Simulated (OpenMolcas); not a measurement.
A ladder of methods for InHCl2O (SMILES [OH][In]([Cl])[Cl])

The species is InHCl2O (5 atoms), meant as a singlet with charge 0. SMILES: `[OH][In]([Cl])[Cl]`. The coordinates come from a PBE0-D4/def2-TZVP relaxation.

| atom | x (Å) | y (Å) | z (Å) |
| --- | --- | --- | --- |
| O | -0.3478 | 1.5102 | -0.1372 |
| In | -0.0879 | -0.4329 | -0.1008 |
| Cl | 1.7226 | -1.3206 | 1.0199 |
| Cl | -1.5806 | -1.8016 | -1.1706 |
| H | 0.3436 | 1.9712 | 0.3472 |

Each level gives the vertical ionisation energy (to the doublet cation) (eV). The values are calculated.

```tsv
level	kind	program	value (eV)	less CCSD(T)/def2-SVP	CPU time (all runs)
HF/def2-SVP (core potential)	Hartree–Fock	OpenMolcas	10.11	-1.13	28 s
SVWN5/def2-SVP (core potential)	LDA	OpenMolcas	10.67	-0.57	3.3 min
PBE/def2-SVP (core potential)	GGA	OpenMolcas	10.48	-0.76	3 min
revPBE/def2-SVP (core potential)	GGA	OpenMolcas	10.67	-0.57	2.6 min
M06-L/def2-SVP (core potential)	meta-GGA	OpenMolcas	10.83	-0.41	2.5 min
B3LYP/def2-SVP (core potential)	global hybrid	OpenMolcas	11.02	-0.22	1.9 min
M06-2X/def2-SVP (core potential)	hybrid meta-GGA	OpenMolcas	11.63	+0.39	2.4 min
CCSD(T)/def2-SVP (core potential), open shells restricted	coupled cluster or CI	OpenMolcas	11.24	0.00	2.7 min
```

CCSD(T)/def2-SVP (core potential), open shells restricted is the highest level here, not the true value. Spin-orbit coupling, which can split open shells on such heavy atoms by tenths of an eV, is left out. The values span 10.11 to 11.63 eV. In the correlated wave-function rows the outer d shell of In is correlated, in sets not made for it. CPU times are rough (shared hosts).

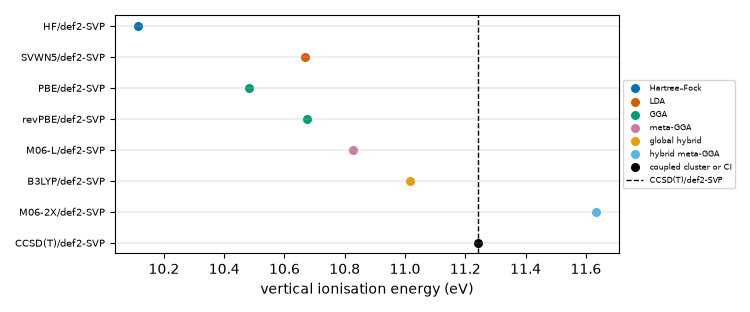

The values of the table, level by level.

Hardware used for the timed runs behind this: one thread of AMD EPYC 7R43 (Zen 3). The machines were shared with other jobs.
